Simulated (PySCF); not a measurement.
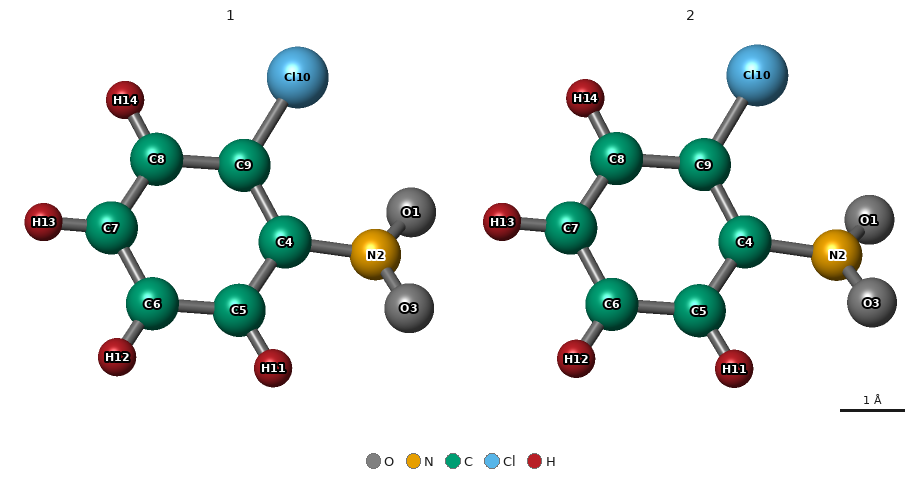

Two geometries of C6H4ClNO2, drawn at one scale. One is the start of a relaxation, the other its converged end. A ball-and-stick model, seen at a tilt.

Level of theory: PBE0-D3(BJ)/def2-SVP geometry optimisation, gas phase in PySCF 2.14.0, density-fitted response routines. 

Question: Which one is relaxed?

Answer: Structure 2 is the relaxed one. The start comes from GFN2-xTB. The atom that moves furthest after the best rigid fit is O1 (0.16 Å). By element the largest moves are O 0.16 Å, Cl 0.05 Å, H 0.04 Å, N 0.02 Å, C 0.02 Å. Among the contacts that change: N2–C4 1.445 → 1.468 Å, C5–H11 1.080 → 1.091 Å, C5–C6 1.379 → 1.388 Å, C8–C9 1.391 → 1.397 Å. Over 9 geometry steps the energy falls by 0.040 eV.

Cost: the PBE0-D3(BJ)/def2-SVP geometry optimisation behind this (14 atoms in its input) took 83 s (wall time) on one thread of AMD EPYC 9R45, with a peak memory of 0.69 GiB. The host was shared, so the time is rough.
